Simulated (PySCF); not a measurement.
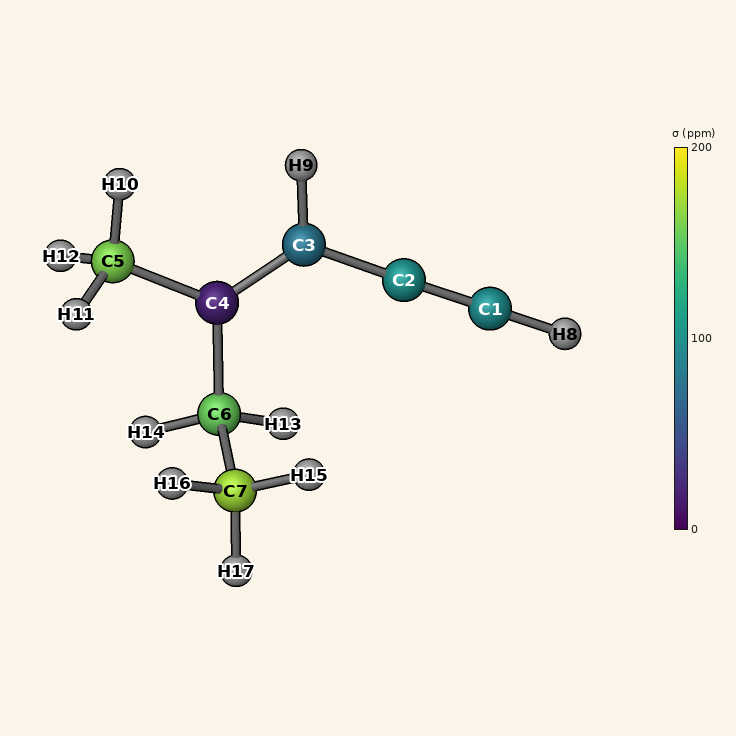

Atoms are coloured by their isotropic NMR shieldings (C only, the others grey). Geometry: an end point of a reaction path computed with GFN2-xTB. Method: GIAO PBE0/pcSseg-1 NMR shielding, non-relativistic, gas phase (PySCF 2.14.0).

> Which C atom is the most shielded (lowest chemical shift)?

C7 (171.5 ppm).

> Which C atom is the least shielded (highest chemical shift)?

C4 (18.8 ppm).

> How wide is the range of C shifts?

152.7 ppm.

Give the isotropic NMR shieldings of the C atoms atom by atom.

| atom | σ (ppm) |
| --- | --- |
| C1 | 97.1 |
| C2 | 101.1 |
| C3 | 77.1 |
| C4 | 18.8 |
| C5 | 161.3 |
| C6 | 154.5 |
| C7 | 171.5 |

Timing: the PBE0/pcSseg-1 NMR shielding run behind this (17 atoms in its input) took 16 s of wall time on one thread of AMD EPYC 7R13, with a peak memory of 0.76 GiB. The host was shared with other jobs.
